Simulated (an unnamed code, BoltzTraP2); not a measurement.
# Strain and the band edges of Ba2SeO (invented, CuAu-ordered zincblende type)

What does a small strain do to the gap and valleys of Ba2SeO (invented, CuAu-ordered zincblende type)? The cell was relaxed beforehand at this level; its volume lies 17.1 % under that of the starting entry.

Method: DFT PBE, scalar-relativistic, plane waves, PAW, in the unnamed code.

### Step 1. The structure

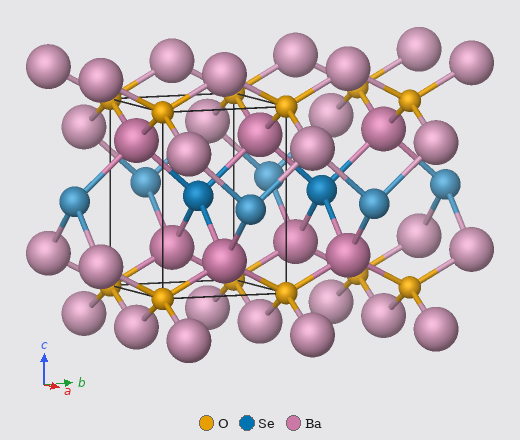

Start, viewed slightly off an axis; oxygen orange, selenium blue, barium pink. 1×2×1 cells are drawn. Some periodic images of atoms are drawn too.

### Step 2. Tighter thresholds

The runs that follow take small differences, which need a base closer to rest than an ordinary relaxation gives.

The input, input.yaml:

```yaml
crystal:
  lattice:
    - [4.6678727567, 0.0, 0.0]
    - [0.0, 4.6678727567, 0.0]
    - [0.0, 0.0, 6.5266959482]
  atoms:
    - { symbol: O, position: [0.0, 0.0, 0.0] }
    - { symbol: Se, position: [0.5, 0.5, 0.5] }
    - { symbol: Ba, position: [0.0, 0.5, 0.1876489395] }
    - { symbol: Ba, position: [0.5, 0.0, 0.8123510605] }
kpoints:
  mp_grid: { grid: [6, 6, 4] }
hamiltonian:
  xc: pbe
scf:
  occupations: { method: fixed }
output:
  forces: true
  stress: true
  eigenvalues: true
relax:
  adjacent_minimum: "off"
  f_tol: 0.001
  max_steps: 60
  cell: { stress_tol: 0.01 }
```

The run is started by

```console
$ dft run input.yaml --threads 2 --pin off --max-ram 5120MiB --backend cpu --events-out ev --progress --plain --runs-dir out
```

Numbers of over 12 decimals in the logs are rounded to 6 here.

The log of the run:

```text
Engine: dft, x86_64-unknown-linux-gnu
Pseudopotentials: kind: paw
Pseudopotential: O, paw, valence charge 6, recommended cutoff 420 eV (normal), O.paw
Pseudopotential: Se, paw, valence charge 16, recommended cutoff 420 eV (normal), Se.paw
Pseudopotential: Ba, paw, valence charge 10, recommended cutoff 420 eV (normal), Ba.paw
Functional definition: PBE
  parameter kappa = 0.804
[...]
F+E_penalty+E_count = -17941.47288965 eV   max|allowed force component| = 5.316e-4 eV/Å   (the final SCF, on the basis selected at the relaxed cell)
  cell:  # Å, volume = 142.0866 Å³
    - [4.678625, 0, 0]
    - [0, 4.678625, 0.0]
    - [0, 0.0, 6.491075]
  atoms:
    - { symbol: O, position: [0, 0, 0] }
    - { symbol: Se, position: [0.5, 0.5, 0.5] }
    - { symbol: Ba, position: [0, 0.5, 0.186893] }
    - { symbol: Ba, position: [0.5, 0, 0.813107] }
[key lines of the parts left out:]
SCF converged after 8 iterations
Free energy (F): -17941.472890 eV
Fermi energy:    4.952327 eV
P = ⅓ Tr σ = -0.0005 GPa (-0.005 kbar)
```

The job ended after 35 s (2 threads of Intel Xeon Platinum 8488C (Sapphire Rapids), shared host; peak memory 0.49 GiB).

Relaxation path:

```csv
step,energy less that of the first step (eV),largest force component (eV/Å),pressure (GPa),volume (Å³)
1,0.0000,0.0029,-0.01,142.21
2,-0.0001,0.0071,0.01,142.09
3,-0.0001,0.0012,0.00,142.12
4,-0.0001,0.0023,0.00,142.13
5,-0.0001,0.0046,0.00,142.12
6,-0.0001,0.0027,0.00,142.10
7,-0.0001,0.0005,0.00,142.09
8*,-0.0001,0.0005,0.00,142.09
```

Relaxation steps marked * repeat the geometry before them on a plane-wave basis chosen anew for their cell, so energy and pressure can jump there.

The run keeps the 8 symmetry operations that it works with, so distortions that break them were not tested.

```csv
"conventional cell, symmetrised",before,after,change
a (Å),4.668,4.679,+0.2 %
b (Å),4.668,4.679,+0.2 %
c (Å),6.527,6.491,-0.5 %
volume (Å³/atom),35.55,35.52,-0.1 %
```

The relaxed structure:

```xyz
4
Lattice="4.6786 0.0000 0.0000 0.0000 4.6786 0.0000 0.0000 0.0000 6.4911" Properties=species:S:1:pos:R:3 pbc="T T T"
O     0.0000    0.0000    0.0000
Se    2.3393    2.3393    3.2455
Ba    0.0000    2.3393    1.2131
Ba    2.3393    0.0000    5.2779
```

This step gave:

```yaml
free_energy: -17941.4729 eV
pressure: -4.74e-4 GPa
energy_per_atom: -4485.3682 eV
volume_per_atom: 35.52 Å³
vbm_k: 0, 0, 0
cbm_k: 0, 0, 0
gap_on_the_ground_state_mesh: 1.843 eV
direct_gap_on_the_ground_state_mesh: 1.843 eV
```

The cell shrank by 0.1 % in volume.

### Step 3. Curvature at the band edges

Central differences along 13 directions give the curvature at each extremum. Two step lengths are used, which the caption names.

The input, input.yaml:

```yaml
crystal:
  lattice:
    - [4.6786248088, 0.0, 0.0]
    - [0.0, 4.6786248088, 0.0]
    - [0.0, 0.0, 6.4910753889]
  atoms:
    - { symbol: O, position: [0.0, 0.0, 0.0] }
    - { symbol: Se, position: [0.5, 0.5, 0.5] }
    - { symbol: Ba, position: [0.0, 0.5, 0.1868925938] }
    - { symbol: Ba, position: [0.5, 0.0, 0.8131074062] }
kpoints:
  mp_grid: { grid: [6, 6, 4] }
hamiltonian:
  xc: pbe
scf:
  occupations: { method: gaussian, width: 0.01 }
  n_extra_bands: 10
output:
  eigenvalues: true
  eigenstates:
    kpoints:
      - [0.0, 0.0, 0.0]
      - [0.00595701, 0.0, 0.0]
      - [0.0, 0.00595701, 0.0]
      - [0.0, 0.0, 0.008264694]
      - [0.004212242, 0.004212242, 0.0]
      - [0.004212242, -0.004212242, 0.0]
      - [0.004212242, 0.0, 0.005844021]
      - [0.004212242, 0.0, -0.005844021]
      [... 151 more points cut here ...]
checkpoint:
  read: start.run
  write: ck
  compress: false
  write_wavefunctions: false
  write_every: 100000
```

The log of the run:

```text
Warning: checkpoint.read: basis.xc_grid differs: saved 2, current 1 (points along each axis for each point of the dense box; where the key is left out runs that use forces, runs that use the stress, dielectric runs by a finite field, finite-displacement phonons, runs of phonons.displacement_patterns under a GGA or a meta-GGA, phonons by method: dfpt, dielectric runs by the response, runs on support functions, runs on [...]
[...]
--- Band table (eV; the first three rows and the last of 30) ---
  k-point 0: bands = [... 17 lower, 4.0656, 4.0656, 4.9523, 4.9523, 6.7953, 8.2133, 9.1149, 10.0308, ... 6 higher]
  k-point 1: bands = [... 17 lower, 4.1474, 4.1474, 4.8297, 4.8297, 7.3793, 8.3463, 9.3720, 10.1164, ... 6 higher]
  k-point 2: bands = [... 17 lower, 4.2715, 4.2715, 4.6664, 4.6664, 8.1129, 8.7204, 9.2612, 9.8633, ... 6 higher]
  k-point 29: bands = [... 17 lower, 4.3451, 4.3451, 4.5591, 4.8564, 8.0946, 8.5886, 8.5886, 8.6727, ... 6 higher]
[key lines of the parts left out:]
SCF converged after 2 iterations
Free energy (F): -17941.472976 eV
Fermi energy:    5.873846 eV
```

It took 18 s on 2 threads; peak memory 0.66 GiB; 35 s of CPU time.

Numbers from this step:

| Item | Value |
| --- | --- |
| free energy | -17941.4730 eV |
| gap | 1.843 eV |
| least direct gap at the extrema | 1.843 eV |

Principal masses from central differences at 0.008 and 0.03 1/Å; none where several bands meet, where no mass tensor could be fitted or where the gap at the point is too small for a parabola. Band extrema:

```csv
band,point,k1,k2,k3,valleys in the zone,degeneracy,E - E_VBM (eV),direct gap there (eV),m1 (m_e),m2 (m_e),m3 (m_e),DOS mass of one valley (m_e),conductivity mass (m_e),non-parabolicity (1/eV)
conduction,Γ,0,0,0,1,1,1.843,1.843,0.319,0.476,0.476,0.417,0.409,-
valence,Γ,0,0,0,1,2,0,1.843,-,-,-,-,-,-
valence,Γ-M 0.84,0.4219,0.4219,0,4,1,-0.0841,3.156,2.48,6.43,6.84,4.78,4.26,-
```

The refined gap is 1.843 eV, within a few meV of the value on the ground-state mesh. Spin–orbit coupling is left out, and with these heavy atoms it can move the edges and change the masses.

### Step 4. Strained cell: uniform, +0.5 %

Uniform scaling of the cell gives the volume potentials and the stiffness against it.

The cell differs from the one that the last finished run ended in (a 4.679 → 4.702 Å, b 4.679 → 4.702 Å, c 6.491 → 6.524 Å).

The input, input.yaml:

```yaml
crystal:
  lattice:
    - [4.7020179328, 0.0, 0.0]
    - [0.0, 4.7020179328, 0.0]
    - [0.0, 0.0, 6.5235307659]
  atoms:
    - { symbol: O, position: [0.0, 0.0, 0.0] }
    - { symbol: Se, position: [0.5, 0.5, 0.5] }
    - { symbol: Ba, position: [0.0, 0.5, 0.1868925938] }
    - { symbol: Ba, position: [0.5, 0.0, 0.8131074062] }
kpoints:
  mp_grid: { grid: [6, 6, 4] }
hamiltonian:
  xc: pbe
scf:
  occupations: { method: gaussian, width: 0.01 }
  n_extra_bands: 8
output:
  forces: true
  stress: true
  eigenvalues: true
  eigenstates: { kpoints: [[0.0, 0.0, 0.0], [0.0, 0.0, 0.0]] }
  write_potential: true
  volumetric_format: npy
relax:
  adjacent_minimum: "off"
  f_tol: 0.002
  max_steps: 30
```

The log of the run:

```text
[...]
k-point 29: bands = [... 17 lower, 4.2251, 4.2251, 4.4313, 4.7399, 7.9332, 8.4529, 8.4529, 8.5381, ... 4 higher]
--- Relaxed structure (4 steps of the walk, 3 accepted, 0 SCFs on fresh bases) ---
  F+E_penalty+E_count = -17941.46956101 eV   max|allowed force component| = 7.205e-5 eV/Å
  atoms:
    - { symbol: O, position: [0, 0.0, 0.0] }
    - { symbol: Se, position: [0.5, 0.5, 0.500000] }
    - { symbol: Ba, position: [0, 0.5, 0.187335] }
    - { symbol: Ba, position: [0.5, 0.0, 0.812665] }
[key lines of the parts left out:]
SCF converged after 3 iterations
Free energy (F): -17941.469561 eV
Fermi energy:    5.732486 eV
P = ⅓ Tr σ = -0.4901 GPa (-4.901 kbar)
```

Wall time 17 s (2 threads); peak memory 0.51 GiB; 33 s of CPU time.

No atom moved by 0.005 Å in the relaxation.

From the run's Fermi level; bands 1 to 21 are filled. Levels at the listed points:

```csv
k1,k2,k3,band 19 (eV),band 20 (eV),band 21 (eV),band 22 (eV),band 23 (eV),band 24 (eV)
0,0,0,-1.769,-0.913,-0.913,0.9129,2.344,3.234
0,0,0,-1.769,-0.913,-0.913,0.9129,2.344,3.234
```

The pressure is -0.49 GPa.

### Step 5. Strained cell: uniform, -0.5 %

The opposite sign, so that central differences cancel the even orders.

The cell differs from the one that the last finished run ended in (a 4.702 → 4.655 Å, b 4.702 → 4.655 Å, c 6.524 → 6.459 Å).

Edit input.yaml of step 4 so:

```diff
@@ -2,5 +2,5 @@
   lattice:
-    - [4.7020179328, 0.0, 0.0]
-    - [0.0, 4.7020179328, 0.0]
-    - [0.0, 0.0, 6.5235307659]
+    - [4.6552316847, 0.0, 0.0]
+    - [0.0, 4.6552316847, 0.0]
+    - [0.0, 0.0, 6.458620012]
   atoms:
```

The log of the run:

```text
[...]
Crystal: 4 atoms, lattice volume = 139.966 Å³
Basis set: ecut = 420 eV, 2749 PW (Γ), exchange–correlation on 64×64×90 points (8 copies of the dense FFT grid, shifted against one another)
Bands: 29, of which v1, the nominal top of the filled ones, is band 21 counted from 1 (20 counted from 0)
Symmetry: 8 space group operations
[...]
k-point 29: bands = [... 17 lower, 4.4680, 4.4680, 4.6895, 4.9751, 8.2599, 8.7262, 8.7262, 8.8085, ... 4 higher]
--- Relaxed structure (4 steps of the walk, 3 accepted, 0 SCFs on fresh bases) ---
  F+E_penalty+E_count = -17941.46947373 eV   max|allowed force component| = 3.893e-5 eV/Å
  atoms:
    - { symbol: O, position: [0, 0.0, 0] }
    - { symbol: Se, position: [0.5, 0.5, 0.5] }
    - { symbol: Ba, position: [0, 0.5, 0.186431] }
    - { symbol: Ba, position: [0.5, 0.0, 0.813569] }
[key lines of the parts left out:]
SCF converged after 4 iterations
Free energy (F): -17941.469474 eV
Fermi energy:    6.018179 eV
P = ⅓ Tr σ = 0.5225 GPa (5.225 kbar)
```

Elapsed: 17 s, on 2 threads; peak memory 0.51 GiB; 33 s of CPU time.

Hardly anything moved in the relaxation; the energy changed by under 0.2 meV an atom.

From the run's Fermi level; bands 1 to 21 are filled. Levels at the listed points:

```csv
k1,k2,k3,band 19 (eV),band 20 (eV),band 21 (eV),band 22 (eV),band 23 (eV),band 24 (eV)
0,0,0,-1.848,-0.9298,-0.9298,0.9298,2.334,3.248
0,0,0,-1.848,-0.9298,-0.9298,0.9298,2.334,3.248
```

The pressure is 0.52 GPa.

### Step 6. Strained cell: along x, +0.5 %

A stretch along x gives the potentials and stresses for that axis.

The cell differs from the one that the last finished run ended in (a 4.655 → 4.702 Å, b 4.655 → 4.679 Å, c 6.459 → 6.491 Å).

Edit input.yaml of step 5 so:

```diff
@@ -2,5 +2,5 @@
   lattice:
-    - [4.6552316847, 0.0, 0.0]
-    - [0.0, 4.6552316847, 0.0]
-    - [0.0, 0.0, 6.458620012]
+    - [4.7020179328, 0.0, 0.0]
+    - [0.0, 4.6786248088, 0.0]
+    - [0.0, 0.0, 6.4910753889]
   atoms:
```

The log of the run:

```text
[...]
Crystal: 4 atoms, lattice volume = 142.797 Å³
Basis set: ecut = 420 eV, 2777 PW (Γ), exchange–correlation on 64×64×90 points (8 copies of the dense FFT grid, shifted against one another)
Bands: 29, of which v1, the nominal top of the filled ones, is band 21 counted from 1 (20 counted from 0)
Symmetry: 4 space group operations
[...]
--- Relaxed structure (4 steps of the walk, 4 accepted, 0 SCFs on fresh bases) ---
  F+E_penalty+E_count = -17941.47237674 eV   max|allowed force component| = 2.175e-4 eV/Å
  atoms:
    - { symbol: O, position: [0.0, 0, -0.000287808] }
    - { symbol: Se, position: [0.5, 0.500000, 0.499491] }
    - { symbol: Ba, position: [0.0, 0.500000, 0.187209] }
    - { symbol: Ba, position: [0.5, 0, 0.813588] }
[key lines of the parts left out:]
SCF converged after 5 iterations
Free energy (F): -17941.472377 eV
Fermi energy:    5.828071 eV
P = ⅓ Tr σ = -0.1727 GPa (-1.727 kbar)
```

Elapsed: 25 s, on 2 threads; peak memory 0.54 GiB; 49 s of CPU time.

No atom moved by 0.005 Å in the relaxation.

From the run's Fermi level; bands 1 to 21 are filled. Levels at the listed points:

```csv
k1,k2,k3,band 19 (eV),band 20 (eV),band 21 (eV),band 22 (eV),band 23 (eV),band 24 (eV)
0,0,0,-1.79,-0.9265,-0.9184,0.9184,2.337,3.241
0,0,0,-1.79,-0.9265,-0.9184,0.9184,2.337,3.241
```

### Step 7. Strained cell: along x, -0.5 %

The same strain reversed: the difference of the two runs gives the linear term.

The cell differs from the one that the last finished run ended in (a 4.702 → 4.655 Å).

Edit input.yaml of step 6 so:

```diff
@@ -2,3 +2,3 @@
   lattice:
-    - [4.7020179328, 0.0, 0.0]
+    - [4.6552316847, 0.0, 0.0]
     - [0.0, 4.6786248088, 0.0]
```

The log of the run:

```text
[...]
Crystal: 4 atoms, lattice volume = 141.376 Å³
Basis set: ecut = 420 eV, 2757 PW (Γ), exchange–correlation on 64×64×90 points (8 copies of the dense FFT grid, shifted against one another)
Bands: 29, of which v1, the nominal top of the filled ones, is band 21 counted from 1 (20 counted from 0)
Symmetry: 4 space group operations
[...]
k-point 47: bands = [... 17 lower, 4.3817, 4.3916, 4.6012, 4.8941, 8.1505, 8.6321, 8.6351, 8.7178, ... 4 higher]
--- Relaxed structure (4 steps of the walk, 4 accepted, 0 SCFs on fresh bases) ---
  F+E_penalty+E_count = -17941.47233825 eV   max|allowed force component| = 1.052e-3 eV/Å
  atoms:
    - { symbol: O, position: [0.0, 0, 0.000312514] }
    - { symbol: Se, position: [0.5, 0.500000, 0.500485] }
    - { symbol: Ba, position: [0.0, 0.500000, 0.186559] }
    - { symbol: Ba, position: [0.5, 0, 0.812644] }
[key lines of the parts left out:]
SCF converged after 5 iterations
Free energy (F): -17941.472338 eV
Fermi energy:    5.923993 eV
P = ⅓ Tr σ = 0.1751 GPa (1.751 kbar)
```

Elapsed: 24 s, on 2 threads; peak memory 0.54 GiB; 47 s of CPU time.

Hardly anything moved in the relaxation; the energy changed by under 0.2 meV an atom.

From the run's Fermi level; bands 1 to 21 are filled. Levels at the listed points:

```csv
k1,k2,k3,band 19 (eV),band 20 (eV),band 21 (eV),band 22 (eV),band 23 (eV),band 24 (eV)
0,0,0,-1.822,-0.9282,-0.9201,0.9201,2.337,3.237
0,0,0,-1.822,-0.9282,-0.9201,0.9201,2.337,3.237
```

(Continued in part 2 of 2.)

[Launcher and loader lines and one remark on files are left out of these logs.]

[Logs are printed without paths, hosts, clocks, repeated set-up lines and the standing remarks that a program may print on its own settings, such as how far it seeks lower states.]

[Hosts, paths, dates, database ids (printed as entryN), source tags and the programs' standing remarks are cut or masked in the printed files.]
